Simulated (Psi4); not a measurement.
**C3H5Cl (2-chloropropene): PBE0/def2-SVP**

Aim: the vertical singlet–triplet gap of C3H5Cl (2-chloropropene) at PBE0/def2-SVP, from 2 runs. 

The calculation is run with Psi4 1.11.

### 1 The system as given

C3H5Cl: 9 atoms, total charge 0, spin state singlet. As SMILES, `C=C(C)Cl`. The shape is that of a PBE0-D4/def2-TZVP optimisation.

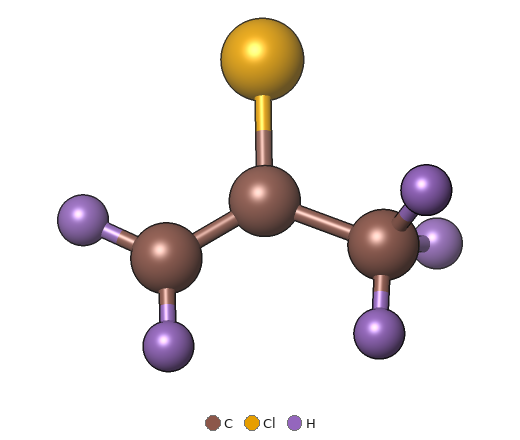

Viewed from a chosen angle; carbon brown, chlorine amber, hydrogen purple.

### 2 A single-point energy at PBE0/def2-SVP

The input, calc.dat:

```
memory 2.2 GB

molecule m {
  C     -0.231310     1.302260    -0.474160
  C     -0.190530    -0.019610    -0.427330
  C      0.323140    -0.847030     0.695450
  Cl    -0.777200    -0.951810    -1.773520
  H     -0.621600     1.834610    -1.330690
  H      0.135450     1.878140     0.367040
  H     -0.459760    -1.507750     1.076110
  H      1.148070    -1.480680     0.360190
  H      0.673750    -0.208140     1.506920
  symmetry c1
}

set {
  basis                def2-SVP
  puream               true
  e_convergence        1e-09
  d_convergence        1e-08
  scf_type             pk
  dft_radial_points    99
  dft_spherical_points 590
}

e, wfn = energy('pbe0', return_wfn=True)
oeprop(wfn, 'LOWDIN_CHARGES', 'QUADRUPOLE', 'MAYER_INDICES', title='PBE0')
print_variables()
```

Command:

```
$ psi4 calc.dat calc.out -n 1
```

calc.out:

```text
[...]
  Running in c1 symmetry.
[...]
  Nuclear repulsion =  149.772381424033114
[...]
  Multiplicity = 1
[...]
  Nalpha       = 20
  Nbeta        = 20
[...]
    Number of basis functions: 85
[...]
   @RKS iter   1:  -576.70145874728962   -9.67183e-02   8.31782e-03 ADIIS/DIIS
[...]
   @RKS iter  11:  -576.98080239222679   -7.61702e-12   7.24469e-09 DIIS
[...]
    Orbital Energies [Eh]
    ---------------------
    Doubly Occupied:
       1A   -101.673653     2A    -10.295922     3A    -10.244600
       4A    -10.235486     5A     -9.526220     6A     -7.267266
       7A     -7.257937     8A     -7.257406     9A     -0.899706
      10A     -0.780998    11A     -0.721265    12A     -0.557768
      13A     -0.492110    14A     -0.469123    15A     -0.450190
      16A     -0.403983    17A     -0.386027    18A     -0.356310
      19A     -0.316394    20A     -0.264373
[...]
  @RKS Final Energy:  -576.98080239222679
   => Energetics <=
    Nuclear Repulsion Energy =            149.7723814240331137
    One-Electron Energy =               -1089.0536325099456008
    Two-Electron Energy =                 397.1570334599555849
    DFT Exchange-Correlation Energy =     -34.8565847662698616
    Empirical Dispersion Energy =           0.0000000000000000
    VV10 Nonlocal Energy =                  0.0000000000000000
    Total Energy =                       -576.9808023922266784
[...]
 Multipole Moments:
 ------------------------------------------------------------------------------------
     Multipole            Electronic (a.u.)      Nuclear  (a.u.)        Total (a.u.)
 ------------------------------------------------------------------------------------
 L = 1.  Multiply by 2.5417464519 to convert [e a0] to [Debye]
 Dipole X            :         -2.6631131            2.8962868            0.2331737
 Dipole Y            :         -2.5604801            2.7217043            0.1612241
 Dipole Z            :         -6.0531013            6.5806737            0.5275724
 Magnitude           :                                                    0.5989122
 L = 2.  Multiply by 1.3450342976 to convert [e a0^2] to [Debye ang]
 Quadrupole XX       :        -58.5795456           34.6468139          -23.9327317
 Quadrupole XY       :        -10.6910044           10.5434481           -0.1475563
[...]
```

Wall time 12 s (1 thread of Intel Xeon 6975P-C (Granite Rapids), shared host); peak memory 1.4 GiB.

### 3 The triplet: energy and gradient at UPBE0/def2-SVP

The input, job.json:

```json
{
  "schema_name": "qcschema_input",
  "schema_version": 1,
  "molecule": {
    "schema_name": "qcschema_molecule",
    "schema_version": 2,
    "symbols": ["C", "C", "C", "Cl", "H", "H", "H", "H", "H"],
    "geometry": [-0.43711255, 2.46091474, -0.89603254, -0.36004952, -0.03705753, -0.80753666, 0.6106461, -1.60065472, 1.31421003, -1.46869514, -1.79866022, -3.35146708, -1.17465376, 3.46691045, -2.51463966, 0.2559634, 3.54917022, 0.69360508, -0.86882048, -2.84923456, 2.03355318, 2.16953787, -2.79807968, 0.68066045, 1.27320298, -0.3933276, 2.84766609],
    "molecular_charge": 0,
    "molecular_multiplicity": 3,
    "fix_symmetry": "c1",
    "fix_com": true,
    "fix_orientation": true
  },
  "driver": "gradient",
  "model": {
    "method": "pbe0",
    "basis": "def2-SVP"
  },
  "keywords": {
    "reference": "uks",
    "puream": true,
    "e_convergence": 1e-09,
    "d_convergence": 1e-08,
    "scf_type": "pk",
    "dft_radial_points": 99,
    "dft_spherical_points": 590,
    "maxiter": 100
  }
}
```

Command:

```
$ psi4 --qcschema job.json -n 1 --memory 2200MB
```

stdout:

```text
[...]
  Running in c1 symmetry.
[...]
  Nuclear repulsion =  149.772381533680857
[...]
  Multiplicity = 3
[...]
  Nalpha       = 21
  Nbeta        = 19
[...]
    Number of basis functions: 85
[...]
   @UKS iter   1:  -576.30346281845493    3.01278e-01   1.04990e-02 DIIS/ADIIS
[...]
   @UKS iter  14:  -576.82642252428684   -3.97904e-12   8.48463e-09 DIIS
[...]
   @S^2 Observed:                2.008173255E+00
[...]
  @UKS Final Energy:  -576.82642252428684
   => Energetics <=
    Nuclear Repulsion Energy =            149.7723815336808570
    One-Electron Energy =               -1088.7671377968883917
    Two-Electron Energy =                 397.0626486445182195
    DFT Exchange-Correlation Energy =     -34.8943149055975113
    Empirical Dispersion Energy =           0.0000000000000000
    VV10 Nonlocal Energy =                  0.0000000000000000
    Total Energy =                       -576.8264225242868406
  UHF NO Occupations:
  HONO-2 :   19  A 1.9983602
  HONO-1 :   20  A 1.0000000
[...]
 Multipole Moments:
 ------------------------------------------------------------------------------------
     Multipole            Electronic (a.u.)      Nuclear  (a.u.)        Total (a.u.)
 ------------------------------------------------------------------------------------
 L = 1.  Multiply by 2.5417464519 to convert [e a0] to [Debye]
 Dipole X            :         24.6105865          -24.4316832            0.1789034
 Dipole Y            :         24.8129799          -24.6625700            0.1504099
 Dipole Z            :         55.9760221          -55.5702502            0.4057719
 Magnitude           :                                                    0.4682738
[...]
  -Total Gradient:
     Atom            X                  Y                   Z
    ------   -----------------  -----------------  -----------------
       1        0.008041315884    -0.193335881369     0.011548980734
       2       -0.006696078021     0.212249339201    -0.007981579869
       3        0.005429006908    -0.010916076265     0.011791404921
       4       -0.001872268826    -0.009729252125    -0.004503975211
       5        0.001511014333    -0.004631045918     0.003219190786
       6       -0.001082510464    -0.004877579517    -0.002582542285
       7        0.004582630384     0.006940464407    -0.005893051052
       8       -0.007668250120     0.006753646703    -0.000470790238
       9       -0.002245341526    -0.002456121480    -0.005128811363
[...]
```

It took 25 s on 1 thread of Intel Xeon 6975P-C (Granite Rapids), shared host; peak memory 1.4 GiB.

### 4 Summary of results

At PBE0/def2-SVP:

| quantity | value |
| --- | --- |
| singlet: total energy | -576.98080 Eh |
| singlet: dipole moment | 1.52 D |
| singlet: HOMO energy | -7.19 eV |
| singlet: LUMO energy | 0.26 eV |
| singlet: HOMO–LUMO gap | 7.45 eV |
| triplet: total energy | -576.82642 Eh |
| triplet: dipole moment | 1.19 D |
| triplet: HOMO energy (highest over α and β) | -3.11 eV |
| triplet: ⟨S²⟩ | 2.008 |
| triplet: largest force on an atom | 10.927 eV/Å |
| vertical energy of the triplet above the singlet | 4.201 eV |

**Reading.** At this shape the triplet lies 4.20 eV (405 kJ/mol) above the singlet.
